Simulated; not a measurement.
## As monolayer: modes against biaxial strain in the plane of the sheet

Aim: how do the optical modes of As monolayer shift and split under this strain?

Program: an electronic-structure code. Level of theory: DFT PBE, scalar-relativistic, plane waves, PAW; PAW set soft_1. Results are calculated unless marked as measured.

**1. The starting structure**

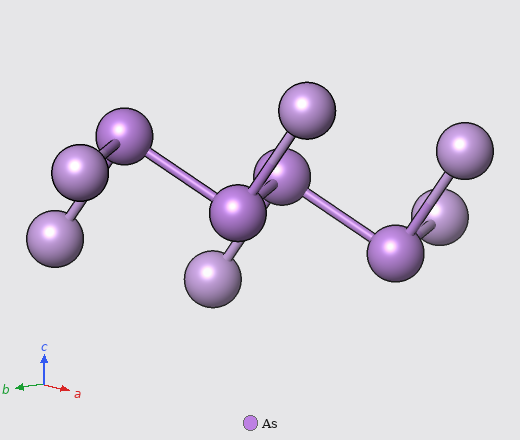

The cell as given, from a free direction (arsenic purple). 2×1×1 cells are drawn. Some periodic images of atoms are drawn too.

The cell holds 2 atoms: 2 As. Its edges and angles: a = 3.610 Å, b = 3.610 Å, c = 26.580 Å, α = 90.0°, β = 90.0°, γ = 120.0°. Vacuum lies along c. The height across the vacuum is the one that the program set for its solve, not the one typed.

**2. Bringing the structure to rest**

The cell and atoms are relaxed, since residual forces and stress would shift the frequencies. The program lengthens the typed cell of 20.0 Å along the normal to 26.6 Å, as its cut-off of the electrostatics needs, and moves no atom.

Input file input.yaml:

```yaml
crystal:
  lattice:
    - [3.61, 0.0, 0.0]
    - [-1.805, 3.12635, 0.0]
    - [0.0, 0.0, 20.0]
  atoms:
    - { symbol: As, position: [0.333333, 0.666667, 0.53475] }
    - { symbol: As, position: [0.666667, 0.333333, 0.46525] }
  periodic: [true, true, false]
kpoints:
  mp_grid: { grid: [9, 9, 1] }
hamiltonian:
  xc: pbe
  pseudopotentials: { kind: paw, paw: { folder: soft_1 } }
scf:
  occupations: { method: gaussian, width: 0.02 }
output:
  forces: true
  stress: true
  eigenvalues: true
relax:
  adjacent_minimum: "off"
  f_tol: 0.005
  max_steps: 80
  cell: { stress_2d_tol: 0.02 }
```

Launch:

```sh
$ dft run input.yaml --threads 4 --pin off --max-ram 16384MiB --backend cpu --events-out ev --progress --plain --runs-dir out
```

Numbers of over 12 decimals in the logs are rounded to 6 here.

The program printed:

```text
Warning: crystal.periodic: the lattice vector that does not repeat stood 0.000° off the slab's normal, 20.000 Å along it as the deck builds it. The run solves the slab on a vector along the normal, 26.580 Å long, with every atom where it was (on the deck's vector they left 18.61 Å outside them, and the widest stretch free of ions among them is 1.39 Å). A fractional position that the run reports is one of the run's ce [...]
Warning: the atoms were moved onto the symmetric positions of the space group found under crystal.symmetry.tolerance 1.0e-5 (fractional; no operation is sought that the atoms, as they stand in a round, miss by more than twice it, and no atom is moved by as much as it), and the run uses the moved positions. Before a round's move an operation carried an atom to 3.61e-6 Å from where it should land, the largest such dist [...]
crystal.periodic: the lattice vector that does not repeat stood 0.000° off the slab's normal, 20.000 Å along it as the deck builds it. The run solves the slab on a vector along the normal, 26.580 Å long, with every atom where it was (on the deck's vector they left 18.61 Å outside them, and the widest stretch free of ions among them is 1.39 Å). A fractional position that the run reports is one of the run's cell, which [...]
Engine: dft, x86_64-unknown-linux-gnu
Pseudopotentials: kind: paw
Pseudopotential: As, paw, valence charge 15, recommended cutoff 420 eV (normal), soft_1/As.paw
Functional definition: PBE
  parameter kappa = 0.804
  parameter beta = 0.066725
  exchange = pbe_x(kappa = kappa, mu = beta*pi^2/3)
  correlation = pbe_c(beta = beta)
Crystal: 2 atoms, lattice volume = 299.985 Å³
Basis set: ecut = 420 eV, 5801 PW (Γ), exchange–correlation on 50×50×360 points (8 copies of the dense FFT grid, shifted against one another)
Bands: 19, of which v1, the nominal top of the filled ones, is band 15 counted from 1 (14 counted from 0)
Symmetry: 12 space group operations
Space group: P-3m1 (ITA 164), of the structure as read, at distance tolerance 6.7e-5 Å
k-points: 12 of 81
Non-local potential: As, projectors of the file, l = 0: 2, l = 1: 2, l = 2: 3, l = 3: 1
PAW form: soft (Blöchl's): semilocal exchange-correlation on the pseudo side does not see the compensation charge
PAW one-centre angular grid: As, 590 points (default); XC on 64 Gauss nodes
Initial density: superposition of atomic densities (neutral atoms: chi_scale 0, normalization atom)
Initial wavefunctions: pseudopotential atomic-orbital guess
Functional: x = pbe(κ = 0.804, μ = 0.219515), c = pbe(β = 0.066725)
iter 1 solved again at ethr=9.59e-4 eV; its pass at ethr=3.10e-3 eV (dr2=2.88e-1 eV) is discarded
SCF iter   1: F=—  HF=-9712.324944 eV  |F-HF|=—  |Δ(HF+E_count)|=         —  Δρ=1.09e-2  dr2=2.88e-1  ethr=9.59e-4  ⟨swp⟩=1.8  Hψ=1896  notcnv=0
preconditioner: auto → none  [insulator: Δε(μ)=1.752 eV  Ē_g=9.568 eV  σ=0.020 eV  W_gap=1.00  n_scr=14 (ndim 8)  ℏωp=6.8 eV  f_vac=0.787  D(μ)=0.00/eV (n_scr^D=0)  ε∞_Penn≈1.5]
SCF iter   2: F=—  HF=-9712.283848 eV  |F-HF|=—  |Δ(HF+E_count)|=   4.11e-2  Δρ=5.14e-3  dr2=5.07e-2  ethr=9.59e-4  ⟨swp⟩=3.1  Hψ=353  notcnv=0
SCF iter   3: F=—  HF=-9712.280627 eV  |F-HF|=—  |Δ(HF+E_count)|=   3.22e-3  Δρ=8.42e-4  dr2=2.48e-3  ethr=1.69e-4  ⟨swp⟩=4.0  Hψ=504  notcnv=0
SCF iter   4: F=—  HF=-9712.279801 eV  |F-HF|=—  |Δ(HF+E_count)|=   8.27e-4  Δρ=2.72e-4  dr2=6.70e-5  ethr=8.26e-6  ⟨swp⟩=3.6  Hψ=543  notcnv=0
SCF iter   5: F=—  HF=-9712.279830 eV  |F-HF|=—  |Δ(HF+E_count)|=   2.88e-5  Δρ=4.10e-5  dr2=1.64e-6  ethr=2.23e-7  ⟨swp⟩=2.9  Hψ=310  notcnv=0
SCF iter   6: F=—  HF=-9712.279830 eV  |F-HF|=—  |Δ(HF+E_count)|=   4.83e-7  Δρ=5.07e-6  dr2=1.64e-7  ethr=3.33e-10  ⟨swp⟩=11.5  Hψ=1419  notcnv=0
iter 7 did not close the SCF: its close was put off until two iterations running show no level that it waits for move by more than its bar (scf_convergence_deferred on its scf_iter line)
SCF iter   7: F=-9712.279830 eV  HF=-9712.279830 eV  |F-HF|=1.89e-9  |Δ(HF+E_count)|=   8.54e-8  Δρ=8.18e-7  dr2=2.54e-9  ethr=3.33e-10  ⟨swp⟩=5.9  Hψ=998  notcnv=0
SCF iter   8: F=-9712.279830 eV  HF=-9712.279830 eV  |F-HF|=1.75e-10  |Δ(HF+E_count)|=  2.58e-10  Δρ=1.72e-7  dr2=5.63e-11  ethr=8.46e-12  ⟨swp⟩=1.8  Hψ=761  notcnv=0
SCF 1 converged in 8 iterations: F = -9712.279830 eV  dr2 = 5.63e-11
  greatest PAW one-centre occupation: 0.999 electrons in one spin orbital (limit 2), on the As atom at site 1 (counted from 0), in its partial waves of l = 2
relax step   1: F+E_penalty+E_count = -9712.27983006 eV  Δ(F+E_penalty+E_count) = +0.000e0 eV  max|allowed force component| = 3.799e-3 eV/Å  Δτ_max = 0.0000 Å  P = -0.067 N/m  Ω = 299.985 Å³  fix = [c, alpha, beta]  reactions: c -0.000 N/m  (8 SCF iters, dr2 threshold 1.00e-7 eV, accepted)
Crystal: 2 atoms, lattice volume = 299.517 Å³
Initial density: handed on by an earlier stage of this run
Initial wavefunctions: those handed on with the density
iter 1 solved again at ethr=1.84e-8 eV; its pass at ethr=3.10e-3 eV (dr2=5.52e-6 eV) is discarded
SCF iter   1: F=—  HF=-9712.279883 eV  |F-HF|=—  |Δ(HF+E_count)|=         —  Δρ=2.99e-5  dr2=5.54e-6  ethr=1.84e-8  ⟨swp⟩=3.8  Hψ=1537  notcnv=0
preconditioner: auto → none  [insulator: Δε(μ)=1.635 eV  Ē_g=9.428 eV  σ=0.020 eV  W_gap=1.00  n_scr=14 (ndim 8)  ℏωp=6.8 eV  f_vac=0.794  D(μ)=0.00/eV (n_scr^D=0)  ε∞_Penn≈1.5]
SCF iter   2: F=—  HF=-9712.279883 eV  |F-HF|=—  |Δ(HF+E_count)|=   2.39e-7  Δρ=1.25e-5  dr2=2.12e-7  ethr=1.84e-8  ⟨swp⟩=2.9  Hψ=373  notcnv=0
SCF iter   3: F=—  HF=-9712.279883 eV  |F-HF|=—  |Δ(HF+E_count)|=   3.60e-8  Δρ=5.96e-6  dr2=4.56e-8  ethr=2.85e-11  ⟨swp⟩=9.6  Hψ=1341  notcnv=0
SCF iter   4: F=—  HF=-9712.279883 eV  |F-HF|=—  |Δ(HF+E_count)|=   2.33e-8  Δρ=2.55e-6  dr2=9.28e-9  ethr=1.52e-10  ⟨swp⟩=2.4  Hψ=411  notcnv=0
SCF iter   5: F=-9712.279883 eV  HF=-9712.279883 eV  |F-HF|=1.29e-10  |Δ(HF+E_count)|=   1.23e-9  Δρ=5.37e-7  dr2=4.23e-10  ethr=2.85e-11  ⟨swp⟩=4.9  Hψ=847  notcnv=0
SCF 2 converged in 5 iterations: F = -9712.279883 eV  dr2 = 4.23e-10
relax step   2: F+E_penalty+E_count = -9712.27988296 eV  Δ(F+E_penalty+E_count) = -5.290e-5 eV  max|allowed force component| = 9.657e-3 eV/Å  Δτ_max = 0.0006 Å  P = -0.023 N/m  Ω = 299.517 Å³  energy of the carried Pulay correction = +1.192e-5 eV  fix = [c, alpha, beta]  reactions: c -0.000 N/m  (5 SCF iters, dr2 threshold 8.56e-9 eV, accepted)
Crystal: 2 atoms, lattice volume = 299.111 Å³
Basis set: ecut = 420 eV, 5789 PW (Γ), exchange–correlation on 50×50×360 points (8 copies of the dense FFT grid, shifted against one another)
iter 1 solved again at ethr=1.33e-7 eV; its pass at ethr=3.10e-3 eV (dr2=4.00e-5 eV) is discarded
SCF iter   1: F=—  HF=-9712.279751 eV  |F-HF|=—  |Δ(HF+E_count)|=         —  Δρ=1.03e-4  dr2=3.54e-5  ethr=1.33e-7  ⟨swp⟩=3.0  Hψ=1478  notcnv=0
preconditioner: auto → none  [insulator: Δε(μ)=1.650 eV  Ē_g=9.447 eV  σ=0.020 eV  W_gap=1.00  n_scr=14 (ndim 8)  ℏωp=6.8 eV  f_vac=0.794  D(μ)=0.00/eV (n_scr^D=0)  ε∞_Penn≈1.5]
SCF iter   2: F=—  HF=-9712.279745 eV  |F-HF|=—  |Δ(HF+E_count)|=   5.86e-6  Δρ=4.56e-5  dr2=3.06e-6  ethr=1.18e-7  ⟨swp⟩=3.5  Hψ=433  notcnv=0
SCF iter   3: F=—  HF=-9712.279748 eV  |F-HF|=—  |Δ(HF+E_count)|=   2.43e-6  Δρ=1.51e-5  dr2=2.83e-7  ethr=1.02e-8  ⟨swp⟩=2.2  Hψ=276  notcnv=0
SCF iter   4: F=—  HF=-9712.279748 eV  |F-HF|=—  |Δ(HF+E_count)|=   1.17e-7  Δρ=2.70e-6  dr2=1.35e-8  ethr=9.45e-10  ⟨swp⟩=3.2  Hψ=341  notcnv=0
SCF iter   5: F=-9712.279748 eV  HF=-9712.279748 eV  |F-HF|=5.38e-10  |Δ(HF+E_count)|=   1.17e-9  Δρ=5.53e-7  dr2=4.98e-10  ethr=1.94e-11  ⟨swp⟩=8.7  Hψ=1255  notcnv=0
SCF 3 converged in 5 iterations: F = -9712.279748 eV  dr2 = 4.98e-10
relax step   3: F+E_penalty+E_count = -9712.27974773 eV  Δ(F+E_penalty+E_count) = +1.352e-4 eV  max|allowed force component| = 6.060e-2 eV/Å  Δτ_max = 0.0024 Å  P = +0.068 N/m  Ω = 299.111 Å³  energy of the carried Pulay correction = +2.230e-5 eV  fix = [c, alpha, beta]  (5 SCF iters, dr2 threshold 5.83e-9 eV, rejected (line search))
[...]
relax step   4: F+E_penalty+E_count = -9712.27989365 eV  Δ(F+E_penalty+E_count) = -1.070e-5 eV  max|allowed force component| = 6.323e-5 eV/Å  Δτ_max = 0.0003 Å  P = -0.000 N/m  Ω = 299.361 Å³  energy of the carried Pulay correction = +1.592e-5 eV  fix = [c, alpha, beta]  reactions: c -0.000 N/m  (7 SCF iters, accepted)
Initial wavefunctions: pseudopotential atomic-orbital guess (no wavefunctions were taken with the density)
iter 1 solved again at ethr=1.54e-7 eV; its pass at ethr=3.10e-3 eV (dr2=4.62e-5 eV) is discarded
SCF iter   1: F=—  HF=-9712.279871 eV  |F-HF|=—  |Δ(HF+E_count)|=         —  Δρ=1.23e-6  dr2=2.00e-9  ethr=1.54e-7  ⟨swp⟩=5.4  Hψ=2402  notcnv=0
eigensolver tolerance schedule: the retry pair's looser diagonalisation over-reported the residual by 23053.22 of it (diagonalisation noise at an unbounded share of the residual, at the tolerance the schedule requests for it); recorded, not acted on — ethr = c·dr2/N_el stays at c = 1.0e-1
preconditioner: auto → none  [insulator: Δε(μ)=1.635 eV  Ē_g=9.431 eV  σ=0.020 eV  W_gap=1.00  n_scr=14 (ndim 8)  ℏωp=6.8 eV  f_vac=0.794  D(μ)=0.00/eV (n_scr^D=0)  ε∞_Penn≈1.5]
SCF iter   2: F=—  HF=-9712.279878 eV  |F-HF|=—  |Δ(HF+E_count)|=   6.04e-6  Δρ=5.19e-7  dr2=1.14e-9  ethr=6.67e-12  ⟨swp⟩=5.2  Hψ=674  notcnv=0
SCF iter   3: F=—  HF=-9712.279878 eV  |F-HF|=—  |Δ(HF+E_count)|=  1.80e-10  Δρ=2.75e-7  dr2=1.04e-10  ethr=3.80e-12  ⟨swp⟩=2.0  Hψ=274  notcnv=0
SCF iter   4: F=—  HF=-9712.279878 eV  |F-HF|=—  |Δ(HF+E_count)|=  1.40e-10  Δρ=8.29e-8  dr2=1.43e-11  ethr=1.00e-12  ⟨swp⟩=3.6  Hψ=468  notcnv=0
SCF iter   5: F=—  HF=-9712.279878 eV  |F-HF|=—  |Δ(HF+E_count)|=  1.09e-11  Δρ=3.10e-8  dr2=3.97e-12  ethr=1.00e-12  ⟨swp⟩=1.2  Hψ=231  notcnv=0
SCF iter   6: F=-9712.279878 eV  HF=-9712.279878 eV  |F-HF|=4.55e-11  |Δ(HF+E_count)|=    0.00e0  Δρ=6.94e-9  dr2=1.27e-13  ethr=1.00e-12  ⟨swp⟩=9.8  Hψ=1345  notcnv=0
SCF 5 converged in 6 iterations: F = -9712.279878 eV  dr2 = 1.27e-13
relax step   5: F+E_penalty+E_count = -9712.27987750 eV  Δ(F+E_penalty+E_count) = +1.615e-5 eV  max|allowed force component| = 4.829e-5 eV/Å  Δτ_max = 0.0000 Å  P = -0.000 N/m  Ω = 299.361 Å³  fix = [c, alpha, beta]  reactions: c -0.000 N/m  stress off target by 2.46e-4 N/m on what of the cell is left free  SCF on the basis re-selected at this cell (its energy is not comparable with the rows above)  (6 SCF iters)
basis re-selected at this cell: Δ(F+E_penalty+E_count) = +1.615e-5 eV, ΔP = -0.000 N/m vs the last step (what re-selecting the basis moved, of the pressure what is left beyond the Pulay correction that the steps carried, after the strain that the cell walked since its last selection, with what the two solves' SCF thresholds leave and, on support functions, any second-order correction that the steps lacked; it is no m [...]
SCF converged after 6 iterations
Free energy (F): -9712.279878 eV
Harris-Foulkes:  -9712.279878 eV  (|F-HF|=4.55e-11)
Internal energy: -9712.279878 eV  (E = F + TS)
E sigma→0 (E₀):  -9712.279878 eV
Fermi energy:    -4.550941 eV
--- Per-component energies (eV) ---
  E_band       = -914.413950
  E_kinetic    = 192.144134
  E_local      = -45107.437426  (includes V_loc(G=0)·N_el)
  E_nonlocal   = -785.986604
  E_hartree    = 22578.472486
  E_xc         = -139.488429
  E_vxc        = -145.560885  (∫ρ·V_xc dr)
  E_paw        = -4026.744403  (= ΣΔE_a)
  E_vpaw       = -224.518155  (= ΣTr[D̂ρ^β])
  E_aug_tail   = -0.000014  (compensation charges beyond the density's cutoff)
  E_ewald      = 17576.760378
  E_smearing   = -0.000000  (= −TS)
  E_closure    = -0.000000  (closes the sum)
  Σ components = -9712.279878   (vs F -9712.279878, Δ=0.00e0)
--- Forces (eV/Å), atoms counted from 1 ---
  atom   1  As    -0.00000000     0.00000000    -0.00004829
  atom   2  As     0.00000000    -0.00000000     0.00004829
  max |Σ_I F_I| component: 2.89e-19 eV/Å
--- 2D stress c σ (N/m, compression-positive) ---
       -0.000246      -0.000000      -0.000000
       -0.000000      -0.000246       0.000000
       -0.000000       0.000000      -0.000000
  P = ½ c Tr σ = -0.0002 N/m
--- Band table (eV; the first three rows and the last of 12) ---
  k-point 0: bands = [... 11 lower, -12.5337, -5.9029, -5.3684, -5.3684, -3.4132, -1.8660, -1.8660, -0.5145]
  k-point 1: bands = [... 11 lower, -12.5179, -6.7002, -5.8293, -5.7107, -2.7664, -1.8207, -1.5226, -0.2850]
  k-point 2: bands = [... 11 lower, -12.6286, -8.2849, -6.3569, -5.7479, -3.4834, -1.0187 (-1.0187°), -1.0175, 0.1683]
  k-point 11: bands = [... 11 lower, -15.2908, -9.7081, -7.3426, -7.3426, -3.3397, -0.7827, -0.7827, 2.7362]
  ° read free of the cell's end (the report's vacuum.weakly_bound_levels)
--- Relaxed structure (4 steps of the walk, 3 accepted, 1 SCFs on fresh bases) ---
  F+E_penalty+E_count = -9712.27987750 eV   max|allowed force component| = 4.829e-5 eV/Å   (the final SCF, on the basis selected at the relaxed cell)
  cell:  # Å, volume = 299.3605 Å³
    - [3.606239, 0.0, 0]
    - [-1.803119, 3.123094, 0]
    - [0, 0, 26.58]
  atoms:
    - { symbol: As, position: [0.333333, 0.666667, 0.402383] }
    - { symbol: As, position: [0.666667, 0.333333, 0.350062] }
```

Run time: 4.9 s. Hardware: 4 threads of Intel Xeon Platinum 8488C (Sapphire Rapids), shared host; peak memory 0.64 GiB; 17 s of CPU time.

Step by step:

```csv
step,energy less that of the first step (eV),largest force component (eV/Å),volume (Å³)
1,0.0000,0.0038,299.99
2,-0.0001,0.0097,299.52
3,0.0001,0.0606,299.11
4,-0.0001,0.0001,299.36
5*,0.0000,0.0000,299.36
```

Relaxation steps marked * repeat the geometry before them on a plane-wave basis chosen anew for their cell, so energy and pressure can jump there. Relaxation step 3 was tried and not accepted.

Forces are held to the 12 operations that the run works with; a distortion that breaks them can't arise in this run.

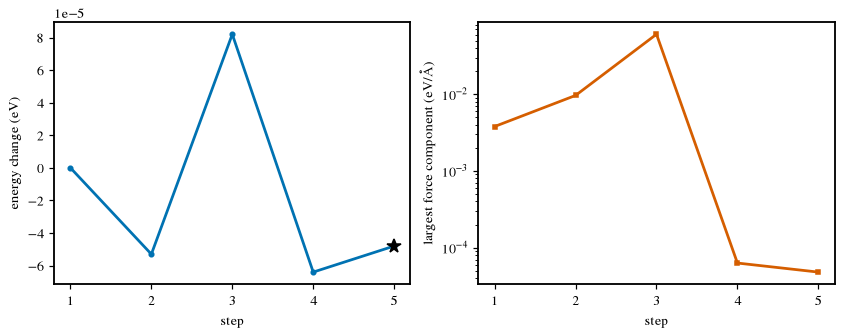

Energy and largest force along the relaxation. Stars mark steps on a basis chosen anew.

```csv
cell as run,before,after,change
a (Å),3.610,3.606,-0.1 %
b (Å),3.610,3.606,-0.1 %
```

Final coordinates:

```xyz
2
Lattice="3.6062 0.0000 0.0000 -1.8031 3.1231 0.0000 0.0000 0.0000 26.5800" Properties=species:S:1:pos:R:3
As    0.0000    2.0821   10.6954
As    1.8031    1.0410    9.3046
```

Numbers from this step:

```yaml
gap_on_the_k_mesh: 1.635 eV
area_per_atom: 5.631 Å²
```

**3. Tight relaxation**

Phonons need small forces and stress, so the relaxation is finished with tight tolerances on 9×9×1 k points.

input.yaml, the sections that differ from step 2:

```yaml
crystal:
  lattice:
    - [3.60623874, 0.0, 0.0]
    - [-1.80311937, 3.1230943609, 0.0]
    - [0.0, 0.0, 26.58]
  atoms:
    - { symbol: As, position: [0.3333333333, 0.6666666667, 0.402383496] }
    - { symbol: As, position: [0.6666666667, 0.3333333333, 0.3500619517] }
  periodic: [true, true, false]
scf:
  occupations: { method: fixed }
relax:
  adjacent_minimum: "off"
  f_tol: 0.001
  max_steps: 60
  cell: { stress_2d_tol: 0.002 }
# kpoints, hamiltonian, output: as in step 2
```

The program printed:

```text
[...]
Crystal: 2 atoms, lattice volume = 299.361 Å³
Basis set: ecut = 420 eV, 5801 PW (Γ), exchange–correlation on 50×50×360 points (8 copies of the dense FFT grid, shifted against one another)
Bands: 19, of which v1, the nominal top of the filled ones, is band 15 counted from 1 (14 counted from 0)
Symmetry: 12 space group operations
[...]
k-points: 12 of 81
[...]
° read free of the cell's end (the report's vacuum.weakly_bound_levels)
--- Relaxed structure (1 steps of the walk, 1 accepted, 1 SCFs on fresh bases) ---
[...]
cell:  # Å, volume = 299.3605 Å³
    - [3.606239, 0.0, 0.0]
    - [-1.803119, 3.123094, 0.0]
    - [0.0, 0.0, 26.58]
  atoms:
    - { symbol: As, position: [0.333333, 0.666667, 0.402383496] }
    - { symbol: As, position: [0.666667, 0.333333, 0.3500619517] }
[key lines of the parts left out:]
SCF converged after 6 iterations
Free energy (F): -9712.279878 eV
Fermi energy:    -5.368400 eV
P = ½ c Tr σ = -0.0002 N/m
```

Elapsed: 2.1 s, on 4 threads; peak memory 0.63 GiB.

Little changed from the start: no atom moved by 0.005 Å and no cell edge by 0.1 %.

The largest force component left is 0.048 meV/Å, within the tolerances set.

[end of part 1 of 2]

[Logs are printed without paths, hosts, clocks, repeated set-up lines and the standing remarks that a program may print on its own settings, such as how far it seeks lower states.]

[Hosts, paths, dates, database ids (printed as entryN), source tags and the programs' standing remarks are cut or masked in the printed files.]
